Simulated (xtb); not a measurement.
# C4H10N+ (SMILES C=CC(C)[NH3+]) at GFN2-xTB

What is the vertical ionisation energy of C4H10N+ at GFN2-xTB? 

The calculation is run with xtb 6.7.1.

5 further runs of the same task are left out: 5 set aside as unsound or not needed.

## (1) The system as given

C4H10N+ has 15 atoms, charge +1, and is taken as a singlet. As SMILES, `C=CC(C)[NH3+]`. The coordinates come from a GFN2-xTB relaxation. This is one conformer, not always the lowest.

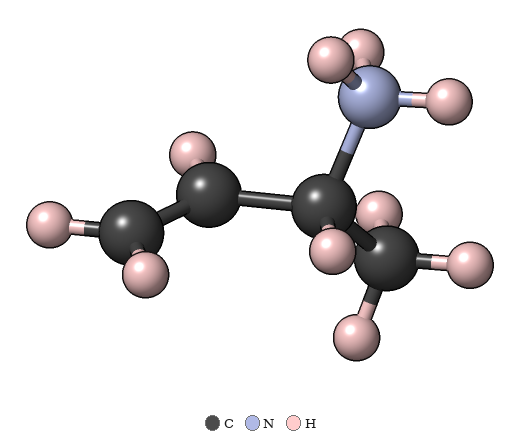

The structure, seen from a chosen angle (carbon dark grey, nitrogen light blue, hydrogen pink).

## (2) Energy and forces at GFN2-xTB

Contents of in.coord:

```
$coord angs
    -1.8395600    -0.4011800     1.2413300  C
    -0.9706700    -0.5564300     0.2594400  C
     0.2797700     0.2607200     0.1212400  C
     1.5258800    -0.6026300     0.0419900  C
     0.1832800     1.0697800    -1.1628500  N
    -1.7108900     0.3416400     2.0110700  H
    -2.7117900    -1.0247600     1.3238400  H
    -1.1072000    -1.3257300    -0.4878100  H
     0.3584500     0.9752100     0.9449200  H
     2.4226900     0.0010800    -0.0745200  H
     1.4612000    -1.3128000    -0.7789700  H
     1.6272700    -1.1709500     0.9622000  H
     1.0340800     1.6287900    -1.3040400  H
    -0.6330500     1.6930500    -1.1401900  H
     0.0805400     0.4242300    -1.9576500  H
$end
```

Command:

```sh
$ xtb --grad --chrg 1 --json --gfn 2 -- in.coord | tee in.out
```

The log of the run, cut to the lines that bear on the results:

```text
* xtb version 6.7.1
[...]
          :  # basis functions                  30          :
[...]
          :  # electrons                        30          :
[...]
          :  Hamiltonian                  GFN2-xTB          :
[...]
          :  net charge                          1          :
          :  unpaired electrons                  0          :
[...]
   *** convergence criteria satisfied after 11 iterations ***
[...]
         ::                     SUMMARY                     ::
         :::::::::::::::::::::::::::::::::::::::::::::::::::::
         :: total energy             -16.116035740594 Eh    ::
         :: gradient norm              0.000432788870 Eh/a0 ::
         :: HOMO-LUMO gap              5.375968020598 eV    ::
         ::.................................................::
         :: SCC energy               -16.378689047677 Eh    ::
         :: -> isotropic ES            0.107047205193 Eh    ::
         :: -> anisotropic ES         -0.011666105146 Eh    ::
         :: -> anisotropic XC          0.014671938840 Eh    ::
         :: -> dispersion             -0.006727344135 Eh    ::
         :: repulsion energy           0.262653307084 Eh    ::
         :: add. restraining           0.000000000000 Eh    ::
         :: total charge               1.000000000000 e     ::
         :::::::::::::::::::::::::::::::::::::::::::::::::::::
[...]
        15        2.0000           -0.5777030             -15.7201 (HOMO)
        16                         -0.3801398             -10.3441 (LUMO)
[...]
     #   Z          covCN         q      C6AA      α(0)
     1   6 C        2.837    -0.073    29.810     8.947
     2   6 C        2.889    -0.057    29.405     8.890
     3   6 C        3.783     0.028    20.121     6.390
     4   6 C        3.756    -0.141    23.278     6.879
     5   7 N        3.484    -0.141    24.052     7.284
     6   1 H        0.926     0.075     2.032     2.229
     7   1 H        0.926     0.091     1.865     2.136
     8   1 H        0.926     0.068     2.110     2.272
     9   1 H        0.924     0.099     1.799     2.097
    10   1 H        0.925     0.072     2.064     2.247
    11   1 H        0.925     0.075     2.033     2.230
    12   1 H        0.925     0.101     1.780     2.086
    13   1 H        0.859     0.268     0.818     1.416
    14   1 H        0.859     0.266     0.825     1.423
[...]
     #   Z sym  total        # sym  WBO       # sym  WBO       # sym  WBO
 ---------------------------------------------------------------------------
     1   6 C    3.978 --     2 C    1.979     6 H    0.971     7 H    0.969
     2   6 C    3.978 --     1 C    1.979     3 C    1.007     8 H    0.960
     3   6 C    3.892 --     4 C    1.009     2 C    1.007     9 H    0.957
                             5 N    0.879
     4   6 C    3.977 --     3 C    1.009    11 H    0.979    10 H    0.978
                            12 H    0.969
     5   7 N    3.666 --    14 H    0.914    13 H    0.911    15 H    0.909
                             3 C    0.879
     6   1 H    0.994 --     1 C    0.971
     7   1 H    0.991 --     1 C    0.969
     8   1 H    0.995 --     2 C    0.960
     9   1 H    0.990 --     3 C    0.957
    10   1 H    0.994 --     4 C    0.978
[...]
molecular dipole:
                 x           y           z       tot (Debye)
 q only:        0.222       1.371      -1.438
   full:        0.235       1.544      -1.622       5.723
molecular quadrupole (traceless):
[...]
          | TOTAL ENERGY              -16.116035740594 Eh   |
          | GRADIENT NORM               0.000432788870 Eh/α |
          | HOMO-LUMO GAP               5.375968020598 eV   |
           -------------------------------------------------
[...]
```

Standard error:

```text
normal termination of xtb
```

Run time: 0.034 s. Hardware: 1 thread of Intel Xeon Platinum 8375C at 2.90GHz (Ice Lake), shared host.

## (3) Doublet [C4H10N]2+

Contents of coord:

```
$coord
     -3.476264589817     -0.758120326677      2.345773730282  c
     -1.834300457390     -1.051500307526      0.490270545773  c
      0.528688677887      0.492689395212      0.229110395350  c
      2.883495299044     -1.138805654483      0.079349599973  c
      0.346349004121      2.021591213602     -2.197468024021  n
     -3.233113529361      0.645606033217      3.800371517451  h
     -5.124540407499     -1.936515743472      2.501695032825  h
     -2.092304765186     -2.505266615200     -0.921827300854  h
      0.677372329372      1.842879813996      1.785640009681  h
      4.578220584870      0.002040904215     -0.140822390807  h
      2.761267813303     -2.480832456409     -1.472039959300  h
      3.075094630820     -2.212774805631      1.818294477115  h
      1.954127990953      3.077967014529     -2.464278455557  h
     -1.196291123194      3.199400815298     -2.154646830037  h
      0.152198542077      0.801678513850     -3.699422347874  h
$end
```

Command:

```sh
$ xtb coord --grad --json --gfn 2 --chrg 2 --uhf 1 --parallel 1 > out.txt
```

The log of the run, cut to the lines that bear on the results:

```text
* xtb version 6.7.1
[...]
          :  # basis functions                  30          :
[...]
          :  # electrons                        29          :
[...]
          :  Hamiltonian                  GFN2-xTB          :
[...]
          :  net charge                          2          :
          :  unpaired electrons                  1          :
[...]
   *** convergence criteria satisfied after 16 iterations ***
[...]
         ::                     SUMMARY                     ::
         :::::::::::::::::::::::::::::::::::::::::::::::::::::
         :: total energy             -15.413967320199 Eh    ::
         :: gradient norm              0.065464581800 Eh/a0 ::
         :: HOMO-LUMO gap              5.308634365402 eV    ::
         ::.................................................::
         :: SCC energy               -15.676620627276 Eh    ::
         :: -> isotropic ES            0.369013054616 Eh    ::
         :: -> anisotropic ES         -0.037110140932 Eh    ::
         :: -> anisotropic XC          0.017348005155 Eh    ::
         :: -> dispersion             -0.005683878056 Eh    ::
         :: repulsion energy           0.262653307077 Eh    ::
         :: add. restraining           0.000000000000 Eh    ::
         :: total charge               2.000000000040 e     ::
         :::::::::::::::::::::::::::::::::::::::::::::::::::::
[...]
        15        1.0617           -0.8115647             -22.0838 (HOMO)
        16                         -0.6164760             -16.7752 (LUMO)
[...]
molecular dipole:
                 x           y           z       tot (Debye)
 q only:       -0.444       0.750      -0.607
   full:       -0.504       0.860      -0.752       3.174
molecular quadrupole (traceless):
[...]
          | TOTAL ENERGY              -15.413967320199 Eh   |
          | GRADIENT NORM               0.065464581800 Eh/α |
          | HOMO-LUMO GAP               5.308634365402 eV   |
           -------------------------------------------------
[...]
```

Standard error:

```text
normal termination of xtb
```

It took 0.038 s on 1 thread of Intel Xeon Platinum 8375C at 2.90GHz (Ice Lake), shared host.

## (4) Summary of results

At GFN2-xTB:

| quantity | value |
| --- | --- |
| singlet C4H10N+: total energy | -16.11604 Eh |
| singlet C4H10N+: HOMO energy | -15.72 eV |
| singlet C4H10N+: LUMO energy | -10.34 eV |
| singlet C4H10N+: HOMO–LUMO gap | 5.38 eV |
| singlet C4H10N+: dispersion energy | -17.66 kJ/mol |
| singlet C4H10N+: largest force on an atom | 0.010 eV/Å |
| singlet C4H10N+: mean polarisability (D4 model) | 57.9 bohr³ |
| doublet [C4H10N]2+: total energy | -15.41397 Eh |
| doublet [C4H10N]2+: HOMO energy (partly filled) | -22.08 eV |
| doublet [C4H10N]2+: LUMO energy | -16.78 eV |
| doublet [C4H10N]2+: dispersion energy | -14.92 kJ/mol |
| doublet [C4H10N]2+: largest force on an atom | 1.833 eV/Å |
| doublet [C4H10N]2+: mean polarisability (D4 model) | 53.6 bohr³ |
| vertical ionisation energy (to the doublet dication) | 19.104 eV |

What this shows: Removing an electron at fixed nuclei costs 19.10 eV (441 kcal/mol). xTB total energies overstate such differences by several eV unless an empirical shift is taken off; none is applied here. Mulliken charges (doublet [C4H10N]2+) run from -0.15 on C4 to +0.31 on H13.
